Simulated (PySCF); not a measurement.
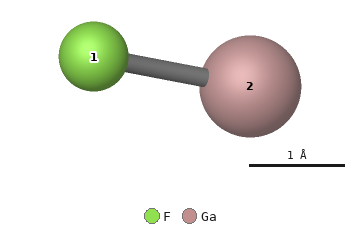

Figure 1. The input geometry (ball-and-stick view, seen at a tilt; atoms are numbered from 1 in the order of the input). Sticks mark near contacts. Bond lengths as drawn: F–Ga 1.82 Å.

# GaF: geometry relaxation

GaF (Gallium monofluoride), SMILES [F][Ga], computed with PBE0-D3(BJ)/def2-SVP geometry optimisation, gas phase (PySCF 2.14.0).

**Input file**
```
{"job": {"xc": "PBE0", "basis": "def2-SVP", "d3": "d3bj", "grid": 1, "shake": 0.01, "kind": "geom"}, "charge": 0, "multiplicity": 1}
F      0.920950    -0.029010     0.002010
Ga    -0.903460     0.000200    -0.014140
```

The first line tells a small driver script what to run in PySCF; the rest is the geometry in Å.

Hardware: 1 CPU thread, shared host.

Run as:
```bash
OMP_NUM_THREADS=1 python <driver script> task.json out
```

**What the program printed**
```
step   0  E = -2024.07198936  max force = 0.018822
step   1  E = -2024.06748755  max force = 0.056255
step   2  E = -2024.07245968  max force = 0.012566
step   3  E = -2024.07278380  max force = 0.002763
step   4  E = -2024.07280021  max force = 0.000165
step   5  E = -2024.07280015  max force = 0.000067
optimisation converged
```

**Trajectory as extended XYZ (Å, eV, eV/Å), 6 frames, from step=0 to step=5**
```
2
Properties=species:S:1:pos:R:3:forces:R:3 step=0 energy=-55077.80424
F     0.9210   -0.0290    0.0020   -0.9679   0.0188  -0.0104
Ga   -0.9035    0.0002   -0.0141    0.9679  -0.0188   0.0104
2
Properties=species:S:1:pos:R:3:forces:R:3 step=1 energy=-55077.68173
F    -0.7615   -0.3262    0.1102   -2.8927  -1.1699   0.4394
Ga    0.7790    0.2974   -0.1223    2.8927   1.1699  -0.4394
2
Properties=species:S:1:pos:R:3:forces:R:3 step=2 energy=-55077.81703
F    -0.7948   -0.3406    0.1155   -0.6462  -0.2649   0.0984
Ga    0.8123    0.3118   -0.1277    0.6462   0.2649  -0.0984
2
Properties=species:S:1:pos:R:3:forces:R:3 step=3 energy=-55077.82585
F    -0.8044   -0.3447    0.1171   -0.1421  -0.0613   0.0215
Ga    0.8219    0.3159   -0.1292    0.1421   0.0613  -0.0215
2
Properties=species:S:1:pos:R:3:forces:R:3 step=4 energy=-55077.82630
F    -0.8071   -0.3459    0.1175   -0.0085  -0.0073   0.0011
Ga    0.8246    0.3171   -0.1297    0.0085   0.0073  -0.0011
2
Properties=species:S:1:pos:R:3:forces:R:3 step=5 energy=-55077.82630
F    -0.8073   -0.3460    0.1176    0.0010  -0.0034  -0.0003
Ga    0.8248    0.3172   -0.1297   -0.0010   0.0034   0.0003
```

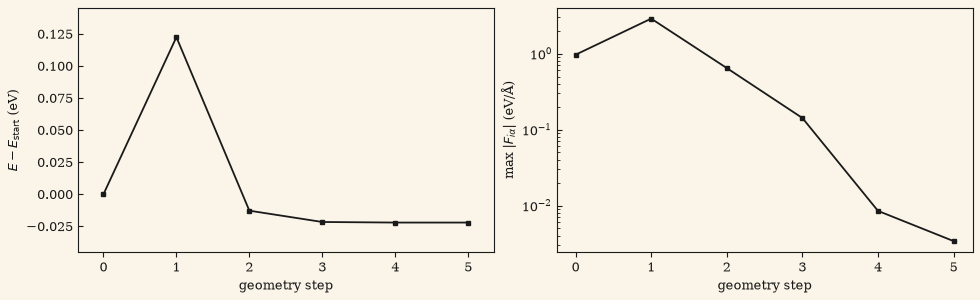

Figure 2. Progress of the relaxation, step by step (steps are counted from 0).

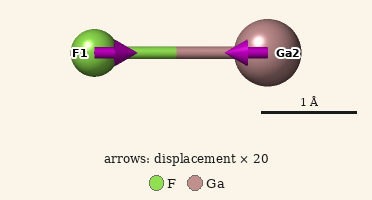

Figure 3. The starting structure with the displacements as pink arrows, magnified 20 times (ball-and-stick view, seen on its broad side). The two geometries are laid on each other by the best rigid fit. The energy falls by 0.022 eV in 5 geometry steps. Largest force component: 0.97 eV/Å at the start, 0.0034 eV/Å at the end. The largest moves after the best rigid fit, 0.023 Å, are those of F1 and Ga2. By element the largest moves are F 0.023 Å, Ga 0.023 Å. Distances before and after: F1–Ga2 1.825 → 1.779 Å. (Atoms are counted from 1 in the order of the input.)

**Summary**

- outcome: converged
- total energy: −2024.072800 hartree
- dipole moment: 1.88 D
- point group: Cinfv
- wall time: 7.3 s
- peak memory: 0.26 GiB

Hardware: one thread of AMD EPYC. The machine was shared with other jobs.
